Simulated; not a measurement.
**Hcp Mg, size series (36 atoms): a short ab initio trajectory**

Wanted: a short trajectory of hcp Mg, size series (36 atoms) with its pair distributions.

Main program and level: unnamed code; Kohn-Sham DFT, LDA, PAW (set soft_2), plane waves.

### 1. The structure

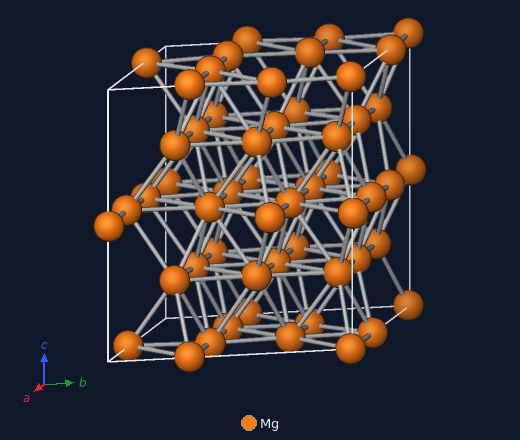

Start, viewed slightly off an axis; magnesium orange. Some periodic images of atoms are drawn too.

### 2. Dynamics started at 400 K

A Nosé–Hoover thermostat steers the temperature while disturbing the dynamics little. The time step is 2.0 fs.

input.yaml reads:

```yaml
crystal:
  lattice:
    - [9.627, 0.0, 0.0]
    - [-4.8135, 8.33723, 0.0]
    - [0.0, 0.0, 10.422]
  atoms:
    - { symbol: Mg, position: [0.00011, 0.99385, 0.00108] }
    - { symbol: Mg, position: [0.10556, 0.21783, 0.24784] }
    - { symbol: Mg, position: [0.99844, 0.00386, 0.49818] }
    - { symbol: Mg, position: [0.11166, 0.21966, 0.75175] }
    - { symbol: Mg, position: [0.99591, 0.33277, 0.00224] }
    - { symbol: Mg, position: [0.11362, 0.5536, 0.25356] }
    - { symbol: Mg, position: [0.00795, 0.33456, 0.49855] }
    - { symbol: Mg, position: [0.10284, 0.55488, 0.74915] }
    - { symbol: Mg, position: [0.99995, 0.66992, 0.99559] }
    - { symbol: Mg, position: [0.11072, 0.88687, 0.24988] }
    - { symbol: Mg, position: [0.00023, 0.66276, 0.49876] }
    - { symbol: Mg, position: [0.11824, 0.89321, 0.75028] }
    - { symbol: Mg, position: [0.33913, 0.00219, 0.9932] }
    - { symbol: Mg, position: [0.44396, 0.22198, 0.25022] }
    - { symbol: Mg, position: [0.33518, 0.99656, 0.49633] }
    - { symbol: Mg, position: [0.44737, 0.22289, 0.75137] }
    - { symbol: Mg, position: [0.34051, 0.33495, 0.00311] }
    - { symbol: Mg, position: [0.44696, 0.55591, 0.24896] }
    - { symbol: Mg, position: [0.33308, 0.33421, 0.49946] }
    - { symbol: Mg, position: [0.44491, 0.55059, 0.74954] }
    - { symbol: Mg, position: [0.33438, 0.66826, 0.99833] }
    - { symbol: Mg, position: [0.44362, 0.88486, 0.24788] }
    - { symbol: Mg, position: [0.33506, 0.67097, 0.50145] }
    - { symbol: Mg, position: [0.43884, 0.8824, 0.7575] }
    - { symbol: Mg, position: [0.6669, 0.00448, 0.00615] }
    - { symbol: Mg, position: [0.77705, 0.22021, 0.25277] }
    - { symbol: Mg, position: [0.6683, 0.99815, 0.50467] }
    - { symbol: Mg, position: [0.77548, 0.22094, 0.7493] }
    - { symbol: Mg, position: [0.66589, 0.33982, 0.99973] }
    - { symbol: Mg, position: [0.77845, 0.55479, 0.25486] }
    - { symbol: Mg, position: [0.66898, 0.33673, 0.49942] }
    - { symbol: Mg, position: [0.78322, 0.55642, 0.74679] }
    - { symbol: Mg, position: [0.6684, 0.66777, 0.00549] }
    - { symbol: Mg, position: [0.77869, 0.89027, 0.25134] }
    - { symbol: Mg, position: [0.6636, 0.66651, 0.49928] }
    - { symbol: Mg, position: [0.77444, 0.88281, 0.7506] }
kpoints:
  mp_grid: { grid: [1, 1, 1] }
hamiltonian:
  xc: lda
scf:
  occupations: { method: fermi_dirac, width: 0.1 }
output:
  forces: true
  stress: true
md:
  timestep: 2.0
  n_steps: 72
  ensemble: nvt_nose_hoover
  temperature: 400
  initial_velocities: maxwell_boltzmann
  seed: 8835
```

On the command line:

```
$ dft run input.yaml --threads 8 --pin off --max-ram 15872MiB --backend cpu --events-out ev --progress --plain --runs-dir out
```

What it wrote:

```text
Warning: md: disabling space-group detection — thermal motion breaks the input geometry's symmetry, so no spatial operation reduces the k-mesh or symmetrises the density; time reversal is kept, so that k and −k are solved as one point where they differ and the mesh holds both, and exact exchange and, on two spinor components, a DFT+U term hold to it where the run has them: [...]
Warning: output.stress: scf.convergence.dr2_threshold = 3.6e-8 eV (the default of an md: trajectory) is looser than the 3.6e-9 eV advised for a printed stress (1e-10 eV for each atom of the cell: 36). What an SCF threshold leaves in a stress goes as its square root, and in the free energy as the threshold itself, and one threshold admits the most on a small cell: [...]
Engine: dft, aarch64-unknown-linux-gnu
Pseudopotentials: kind: paw
Pseudopotential: Mg, paw, valence charge 10, recommended cutoff 420 eV (normal), Mg.paw
[... 3 lines on functional and potentials left out ...]
Crystal: 36 atoms, lattice volume = 836.496 Å³
Basis set: ecut = 420 eV, 16349 PW (Γ)
Bands: 216, of which v1, the nominal top of the filled ones, is band 180 counted from 1 (179 counted from 0)
Symmetry: 1 space group operations
k-points: 1
[... 4 lines on functional and potentials left out ...]
Initial density: superposition of atomic densities (neutral atoms: chi_scale 0, normalization atom), corrected by the library's trained network
Initial wavefunctions: pseudopotential atomic-orbital guess
Functional: x = slater, c = lda
SCF iter   1: F=—  HF=-68445.548836 eV  |F-HF|=—  |Δ(HF+E_count)|=         —  Δρ=7.49e-3  dr2=4.35e-1  ethr=1.77e-3  ⟨swp⟩=12.0  Hψ=979  notcnv=0
preconditioner: auto → Kerker (q_TF=auto, 2.371 Å⁻¹)  [metal: Δε(μ)=0.024 eV  Ē_g=4.240 eV  σ=0.100 eV  W_gap=0.06  n_scr=210 (ndim 8)  ℏωp=10.9 eV  f_vac=0.000  D(μ)=55.22/eV (n_scr^D=574)]
SCF iter   2: F=—  HF=-68445.379707 eV  |F-HF|=—  |Δ(HF+E_count)|=   1.69e-1  Δρ=3.76e-3  dr2=1.75e-1  ethr=1.21e-4  ⟨swp⟩=2.0  Hψ=393  notcnv=0
SCF iter   3: F=—  HF=-68445.342315 eV  |F-HF|=—  |Δ(HF+E_count)|=   3.74e-2  Δρ=1.43e-3  dr2=2.99e-2  ethr=4.86e-5  ⟨swp⟩=1.0  Hψ=216  notcnv=0
SCF iter   4: F=—  HF=-68445.336065 eV  |F-HF|=—  |Δ(HF+E_count)|=   6.25e-3  Δρ=1.80e-4  dr2=4.90e-4  ethr=8.30e-6  ⟨swp⟩=2.0  Hψ=219  notcnv=0
SCF iter   5: F=—  HF=-68445.336039 eV  |F-HF|=—  |Δ(HF+E_count)|=   2.60e-5  Δρ=3.49e-5  dr2=1.59e-5  ethr=1.36e-7  ⟨swp⟩=2.0  Hψ=252  notcnv=0
SCF iter   6: F=—  HF=-68445.336157 eV  |F-HF|=—  |Δ(HF+E_count)|=   1.18e-4  Δρ=8.89e-6  dr2=1.04e-6  ethr=4.43e-9  ⟨swp⟩=2.0  Hψ=248  notcnv=0
SCF iter   7: F=—  HF=-68445.336157 eV  |F-HF|=—  |Δ(HF+E_count)|=   1.71e-7  Δρ=2.72e-6  dr2=5.50e-8  ethr=2.90e-10  ⟨swp⟩=2.0  Hψ=405  notcnv=0
SCF iter   8: F=-68445.336157 eV  HF=-68445.336157 eV  |F-HF|=1.06e-9  |Δ(HF+E_count)|=   3.26e-8  Δρ=6.16e-7  dr2=4.32e-9  ethr=1.00e-11  ⟨swp⟩=3.0  Hψ=606  notcnv=0
SCF 1 converged in 8 iterations: F = -68445.336157 eV  dr2 = 4.32e-9
  greatest PAW one-centre occupation: 1.000 electrons in one spin orbital (limit 2), on the Mg atom at site 12 (counted from 0), in its partial waves of l = 1
md step     0: t =     0.00 fs  T =   400.0 K  F+E_penalty+E_count = -68445.33615696 eV  E_kin = 1.809640 eV  conserved = -68443.52651698 eV  P_inst = -1.5207 GPa  (8 SCF iters)
[...]
md step     1: t =     2.00 fs  T =   399.1 K  F+E_penalty+E_count = -68445.33207099 eV  E_kin = 1.805548 eV  conserved = -68443.52652311 eV  P_inst = -1.5163 GPa  (6 SCF iters)
[...]
md step     2: t =     4.00 fs  T =   396.3 K  F+E_penalty+E_count = -68445.31944906 eV  E_kin = 1.792928 eV  conserved = -68443.52652548 eV  P_inst = -1.5057 GPa  (6 SCF iters)
md step     3: t =     6.00 fs  T =   391.6 K  F+E_penalty+E_count = -68445.29828608 eV  E_kin = 1.771784 eV  conserved = -68443.52652574 eV  P_inst = -1.4889 GPa  (6 SCF iters)
md step     4: t =     8.00 fs  T =   385.1 K  F+E_penalty+E_count = -68445.26866088 eV  E_kin = 1.742211 eV  conserved = -68443.52652167 eV  P_inst = -1.4662 GPa  (6 SCF iters)
md step     5: t =    10.00 fs  T =   376.7 K  F+E_penalty+E_count = -68445.23074430 eV  E_kin = 1.704405 eV  conserved = -68443.52651037 eV  P_inst = -1.4378 GPa  (3 SCF iters)
md step     6: t =    12.00 fs  T =   366.6 K  F+E_penalty+E_count = -68445.18480739 eV  E_kin = 1.658664 eV  conserved = -68443.52649079 eV  P_inst = -1.4041 GPa  (2 SCF iters)
md step     7: t =    14.00 fs  T =   354.9 K  F+E_penalty+E_count = -68445.13122947 eV  E_kin = 1.605394 eV  conserved = -68443.52646440 eV  P_inst = -1.3655 GPa  (3 SCF iters)
md step     8: t =    16.00 fs  T =   341.5 K  F+E_penalty+E_count = -68445.07050500 eV  E_kin = 1.545117 eV  conserved = -68443.52643122 eV  P_inst = -1.3225 GPa  (2 SCF iters)
md step     9: t =    18.00 fs  T =   326.8 K  F+E_penalty+E_count = -68445.00324872 eV  E_kin = 1.478479 eV  conserved = -68443.52639046 eV  P_inst = -1.2756 GPa  (3 SCF iters)
md step    10: t =    20.00 fs  T =   310.8 K  F+E_penalty+E_count = -68444.93019820 eV  E_kin = 1.406240 eV  conserved = -68443.52634227 eV  P_inst = -1.2253 GPa  (6 SCF iters)
md step    11: t =    22.00 fs  T =   293.8 K  F+E_penalty+E_count = -68444.85221301 eV  E_kin = 1.329283 eV  conserved = -68443.52628560 eV  P_inst = -1.1724 GPa  (3 SCF iters)
md step    12: t =    24.00 fs  T =   276.0 K  F+E_penalty+E_count = -68444.77026965 eV  E_kin = 1.248597 eV  conserved = -68443.52622133 eV  P_inst = -1.1175 GPa  (3 SCF iters)
md step    13: t =    26.00 fs  T =   257.6 K  F+E_penalty+E_count = -68444.68545188 eV  E_kin = 1.165272 eV  conserved = -68443.52615129 eV  P_inst = -1.0614 GPa  (2 SCF iters)
md step    14: t =    28.00 fs  T =   238.8 K  F+E_penalty+E_count = -68444.59893551 eV  E_kin = 1.080482 eV  conserved = -68443.52607556 eV  P_inst = -1.0047 GPa  (3 SCF iters)
md step    15: t =    30.00 fs  T =   220.0 K  F+E_penalty+E_count = -68444.51196792 eV  E_kin = 0.995464 eV  conserved = -68443.52599582 eV  P_inst = -0.9482 GPa  (2 SCF iters)
md step    16: t =    32.00 fs  T =   201.5 K  F+E_penalty+E_count = -68444.42584238 eV  E_kin = 0.911490 eV  conserved = -68443.52591463 eV  P_inst = -0.8927 GPa  (3 SCF iters)
md step    17: t =    34.00 fs  T =   183.4 K  F+E_penalty+E_count = -68444.34186750 eV  E_kin = 0.829845 eV  conserved = -68443.52583421 eV  P_inst = -0.8388 GPa  (2 SCF iters)
md step    18: t =    36.00 fs  T =   166.2 K  F+E_penalty+E_count = -68444.26133334 eV  E_kin = 0.751787 eV  conserved = -68443.52575680 eV  P_inst = -0.7872 GPa  (2 SCF iters)
md step    19: t =    38.00 fs  T =   150.0 K  F+E_penalty+E_count = -68444.18547538 eV  E_kin = 0.678520 eV  conserved = -68443.52568502 eV  P_inst = -0.7386 GPa  (2 SCF iters)
md step    20: t =    40.00 fs  T =   135.1 K  F+E_penalty+E_count = -68444.11543814 eV  E_kin = 0.611156 eV  conserved = -68443.52562143 eV  P_inst = -0.6936 GPa  (6 SCF iters)
md step    21: t =    42.00 fs  T =   121.7 K  F+E_penalty+E_count = -68444.05224043 eV  E_kin = 0.550688 eV  conserved = -68443.52556750 eV  P_inst = -0.6526 GPa  (3 SCF iters)
md step    22: t =    44.00 fs  T =   110.1 K  F+E_penalty+E_count = -68443.99674420 eV  E_kin = 0.497958 eV  conserved = -68443.52552506 eV  P_inst = -0.6160 GPa  (3 SCF iters)
md step    23: t =    46.00 fs  T =   100.3 K  F+E_penalty+E_count = -68443.94962925 eV  E_kin = 0.453637 eV  conserved = -68443.52549582 eV  P_inst = -0.5842 GPa  (2 SCF iters)
[...]
md step    65: t =   130.00 fs  T =   277.1 K  F+E_penalty+E_count = -68444.38931013 eV  E_kin = 1.253699 eV  conserved = -68443.52583143 eV  P_inst = -0.6751 GPa  (2 SCF iters)
md step    66: t =   132.00 fs  T =   274.4 K  F+E_penalty+E_count = -68444.36929717 eV  E_kin = 1.241519 eV  conserved = -68443.52581097 eV  P_inst = -0.6564 GPa  (3 SCF iters)
md step    67: t =   134.00 fs  T =   271.8 K  F+E_penalty+E_count = -68444.34972703 eV  E_kin = 1.229715 eV  conserved = -68443.52579285 eV  P_inst = -0.6377 GPa  (2 SCF iters)
md step    68: t =   136.00 fs  T =   269.4 K  F+E_penalty+E_count = -68444.33087805 eV  E_kin = 1.218592 eV  conserved = -68443.52577727 eV  P_inst = -0.6190 GPa  (2 SCF iters)
md step    69: t =   138.00 fs  T =   267.1 K  F+E_penalty+E_count = -68444.31299954 eV  E_kin = 1.208424 eV  conserved = -68443.52576363 eV  P_inst = -0.6007 GPa  (3 SCF iters)
md step    70: t =   140.00 fs  T =   265.1 K  F+E_penalty+E_count = -68444.29630818 eV  E_kin = 1.199450 eV  conserved = -68443.52575268 eV  P_inst = -0.5827 GPa  (6 SCF iters)
md step    71: t =   142.00 fs  T =   263.5 K  F+E_penalty+E_count = -68444.28098505 eV  E_kin = 1.191875 eV  conserved = -68443.52574360 eV  P_inst = -0.5654 GPa  (3 SCF iters)
[...]
md step    72: t =   144.00 fs  T =   262.1 K  F+E_penalty+E_count = -68444.26717363 eV  E_kin = 1.185866 eV  conserved = -68443.52573595 eV  P_inst = -0.5487 GPa  (6 SCF iters)
SCF converged after 6 iterations
Free energy (F): -68444.267174 eV
Harris-Foulkes:  -68444.267174 eV  (|F-HF|=6.82e-9)
Internal energy: -68442.745190 eV  (E = F + TS)
E sigma→0 (E₀):  -68443.506182 eV
Entropy (-TS):   -1.521984 eV (-42.277 meV/atom)
Fermi energy:    5.702939 eV
--- Per-component energies (eV) ---
  E_band       = -12920.866216
  E_kinetic    = 2720.965446
  E_local      = -58956.940036  (includes V_loc(G=0)·N_el)
  E_nonlocal   = 3472.588070
  E_hartree    = 21098.988687
  E_xc         = -1013.850929
  E_vxc        = -1317.976937  (∫ρ·V_xc dr)
  E_paw        = -9767.644622  (= ΣΔE_a)
  E_vpaw       = -1037.478036  (= ΣTr[D̂ρ^β])
  E_aug_tail   = 0.000020  (compensation charges beyond the density's cutoff)
  E_ewald      = -26002.269083
  E_core_change = 5.417257  (= ΣΔE_core)
  E_smearing   = -1.521984  (= −TS)
  E_closure    = -0.000000  (closes the sum)
  Σ components = -68444.267174   (vs F -68444.267174, Δ=0.00e0)
--- Forces (eV/Å), atoms counted from 1 ---
  atom   1  Mg    -0.11524206    -0.42861115    -0.00284481
  atom   2  Mg    -0.16770243     0.12941664    -0.13964471
  atom   3  Mg     0.15946599    -0.10907105     0.00147848
  atom   4  Mg    -0.11379132    -0.28092899     0.31295893
  atom   5  Mg    -0.35603688    -0.01502196     0.23426909
  atom   6  Mg     0.18510660    -0.05224797     0.06123971
  atom   7  Mg     0.16188863     0.04852611    -0.27014994
  atom   8  Mg    -0.46726806     0.54568819    -0.12982496
  atom   9  Mg     0.01376356    -0.04273478     0.15368517
  atom  10  Mg    -0.08838973    -0.07387769     0.12827504
  atom  11  Mg    -0.25699039    -0.18608581     0.05048232
  atom  12  Mg    -0.15546349    -0.11887757    -0.17309160
  atom  13  Mg     0.35856720     0.12082350     0.03447921
  atom  14  Mg     0.25472742    -0.17046700    -0.10516623
[...]
atom  35  Mg     0.12006298     0.00248131     0.11309329
  atom  36  Mg     0.13917314     0.09752051     0.02104837
  max |Σ_I F_I| component: 1.50e-5 eV/Å
--- Stress (GPa, compression-positive) ---
       -0.794381       0.121892      -0.134717
        0.121892      -0.321044       0.079608
       -0.134717       0.079608      -0.998041
  P = ⅓ Tr σ = -0.7045 GPa (-7.045 kbar)
--- MD trajectory: 72 steps, t = 0.0 → 144.0 fs ---
  final state: T = 262.1 K   F+E_penalty+E_count = -68444.26717363 eV   E_kin = 1.185866 eV
  conserved energy: peak-to-peak 1.048e-3 eV (2.911e-5 eV/atom) over 144.0 fs
```

It took 66 s on 8 threads of Arm Neoverse V2, shared host; peak memory 0.82 GiB.

The column dr2 measures how far the density is from self-consistency, as an energy; F and HF (Harris–Foulkes) agree once it is small.

The program notes that the SCF threshold is loose for the stress and it switched symmetry off.

Rows from the run:

| time (fs) | T (K) | potential (meV/atom) | conserved (meV/atom) |
| --- | --- | --- | --- |
| 0.0 | 400 | 0.0 | 0.00 |
| 10.0 | 377 | 2.9 | 0.00 |
| 20.0 | 311 | 11.3 | 0.00 |
| 28.0 | 239 | 20.5 | 0.01 |
| 38.0 | 150 | 32.0 | 0.02 |
| 48.0 | 92 | 39.6 | 0.03 |
| 58.0 | 84 | 41.1 | 0.03 |
| 68.0 | 117 | 37.6 | 0.02 |
| 76.0 | 161 | 33.0 | 0.01 |
| 86.0 | 218 | 27.3 | 0.01 |
| 96.0 | 263 | 23.4 | 0.01 |
| 106.0 | 288 | 22.0 | 0.01 |
| 116.0 | 292 | 22.8 | 0.01 |
| 124.0 | 285 | 24.6 | 0.02 |
| 134.0 | 272 | 27.4 | 0.02 |
| 144.0 | 262 | 29.7 | 0.02 |

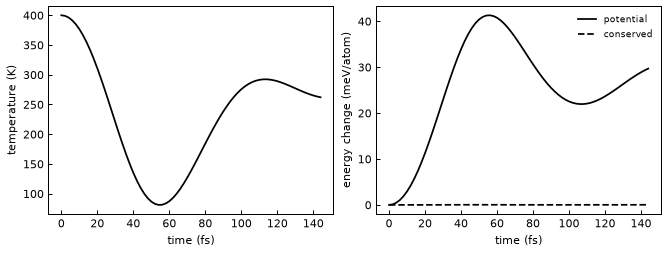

Temperature and energies against time.

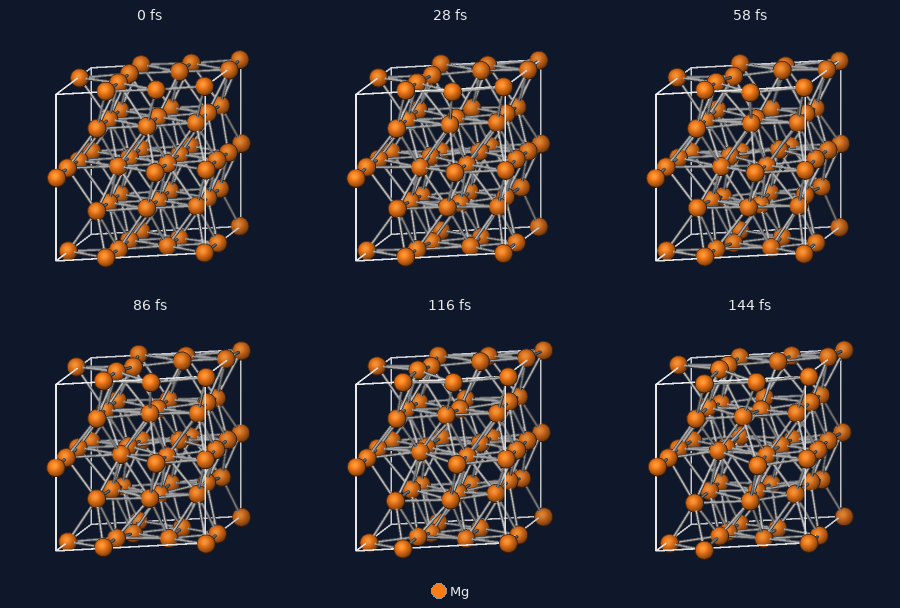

6 frames of the run.

Mean square displacement from the first frame to the last: Mg 0.059 Å².

Positions (Å) and forces (eV/Å) at 144.0 fs:

```xyz
36
Lattice="9.627 0.000 0.000 -4.814 8.337 0.000 0.000 0.000 10.422" Properties=species:S:1:pos:R:3:forces:R:3 pbc="T T T"
Mg   -4.653    8.598    0.019   -0.115   -0.429   -0.003
Mg    0.050    1.820    2.716   -0.168    0.129   -0.140
Mg    9.558    0.080    5.250    0.160   -0.109    0.002
Mg    0.175    1.919    7.682   -0.114   -0.281    0.313
Mg    8.231    2.739   -0.091   -0.356   -0.015    0.234
Mg   -1.901    4.636    2.384    0.185   -0.052    0.061
Mg   -1.742    2.706    5.355    0.162    0.049   -0.270
Mg   -1.316    4.332    7.886   -0.467    0.546   -0.130
Mg    6.375    5.596   10.215    0.014   -0.043    0.154
Mg   -3.184    7.508    2.557   -0.088   -0.074    0.128
Mg   -3.133    5.704    5.027   -0.257   -0.186    0.051
Mg   -3.026    7.477    7.870   -0.155   -0.119   -0.173
Mg    3.096   -0.083   10.506    0.359    0.121    0.035
Mg    3.043    1.865    2.690    0.255   -0.171   -0.105
Mg   -1.660    8.271    5.279   -0.014    0.227    0.155
Mg    3.210    1.791    7.954    0.038    0.096   -0.059
Mg    1.651    2.714   -0.073   -0.063    0.210    0.114
Mg    1.768    4.556    2.607   -0.210   -0.021   -0.162
Mg    1.671    2.582    5.224   -0.253    0.398   -0.017
Mg    1.682    4.798    7.654    0.029   -0.404   -0.007
Mg    0.052    5.487   10.415   -0.031    0.120    0.034
Mg   -0.182    7.519    2.933    0.122   -0.080   -0.519
Mg   -0.062    5.666    5.152    0.222   -0.226    0.307
Mg    0.111    7.575    7.963   -0.209   -0.271   -0.237
Mg    6.375    0.113   -0.094    0.066   -0.101    0.163
Mg    6.330    1.682    2.488    0.292    0.155    0.256
Mg    1.511    8.366    5.254    0.048   -0.048   -0.015
Mg    6.527    1.808    7.803    0.106   -0.043    0.085
Mg    4.935    2.935   10.669   -0.054   -0.180   -0.347
Mg    4.741    4.823    2.467    0.029   -0.094    0.191
Mg    4.690    2.794    5.523    0.178   -0.215   -0.486
Mg    5.017    4.435    7.783   -0.171    0.467    0.261
Mg    3.064    5.305   -0.147    0.330    0.284    0.099
Mg    3.162    7.309    2.724   -0.127    0.258   -0.106
Mg    3.131    5.501    5.101    0.120    0.003    0.113
Mg    3.130    7.385    7.793    0.139    0.098    0.021
```

Table of mean square displacement, Mg by time lag:

| time lag (fs) | mean square displacement, Mg (Å²) |
| --- | --- |
| 2.0 | 9.3e-5 |
| 4.0 | 3.7e-4 |
| 10.0 | 0.00224 |
| 12.0 | 0.00320 |
| 18.0 | 0.00696 |
| 22.0 | 0.0101 |
| 24.0 | 0.0119 |
| 30.0 | 0.0177 |
| 34.0 | 0.0220 |
| 38.0 | 0.0265 |
| 42.0 | 0.0311 |
| 48.0 | 0.0380 |
| 50.0 | 0.0403 |
| 54.0 | 0.0447 |
| 60.0 | 0.0510 |
| 62.0 | 0.0530 |
| 68.0 | 0.0584 |
| 72.0 | 0.0616 |

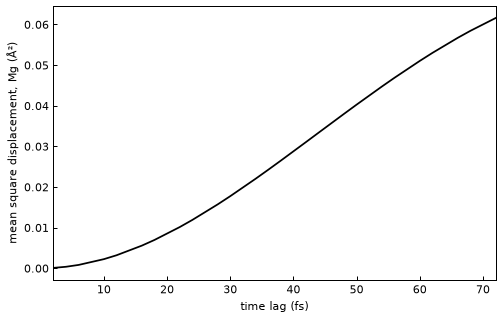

Mean square displacement, Mg, plotted against time lag.

Over the second half of 144 fs the temperature averages 254 K, rising from about 184 to 270 K (means over the first and last quarter of that half). The conserved energy stays within 0.029 meV/atom, peak to peak. The atoms reach a mean square displacement of 0.059 Å² at the end; the farthest move is 0.48 Å. The mean temperature of 254 K lies well off the 400 K of the input, so the thermostat hasn't yet brought the run to equilibrium. The run spans 0.14 ps, too short for its means to be equilibrium values.

### 3. Structure statistics late in the run

The g(r) is a mean over the second half; what follows it is taken at the last frame.

Density 1.74 g/cm³, 23.24 Å³ an atom.

Mean of 14 frames. Pair distribution function in bins of 0.2 Å:

| r (Å) | total |
| --- | --- |
| 2.80 | 0.22 |
| 3.00 | 3.19 |
| 3.20 | 4.63 |
| 3.40 | 2.19 |
| 3.60 | 0.58 |
| 3.80 | 0.04 |
| 4.00 | 0.07 |
| 4.20 | 0.29 |
| 4.40 | 0.77 |
| 4.60 | 1.07 |
| 4.80 | 0.44 |
| 5.00 | 0.27 |
| 5.20 | 0.74 |
| 5.40 | 1.83 |
| 5.60 | 2.28 |
| 5.80 | 1.30 |
| 6.00 | 1.16 |
| 6.20 | 1.31 |
| 6.40 | 1.03 |
| 6.60 | 0.51 |
| 6.80 | 0.25 |
| 7.00 | 0.59 |
| 7.20 | 0.93 |
| 7.40 | 0.91 |
| 7.60 | 1.03 |
| 7.80 | 1.05 |

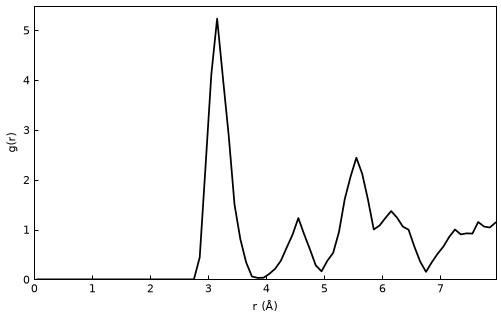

Pair distribution functions.

Bonds by pair of elements; cutoffs follow the first minimum of g(r), held within bounds set by covalent radii, and pairs that aren't listed don't count as bonded:

| pair A-B | cutoff (Å) | bonds | mean length (Å) | spread (Å) | shortest (Å) | B about A | A about B |
| --- | --- | --- | --- | --- | --- | --- | --- |
| Mg-Mg | 3.88 | 216 | 3.21 | 0.185 | 2.81 | 12 | 12 |

How many atoms have how many bonded neighbours:

| element | mean | 12 |
| --- | --- | --- |
| Mg | 12 | 36 |

The first maximum of g(r) stands at about 3.17 Å. By these cutoffs all Mg atoms have 12 bonded neighbours.

(Continued in part 2 of 2.)

[Logs are printed without paths, hosts, clocks, repeated set-up lines and the standing remarks that a program may print on its own settings, such as how far it seeks lower states.]

[Hosts, paths, dates, database ids (printed as entryN), source tags and the programs' standing remarks are cut or masked in the printed files.]
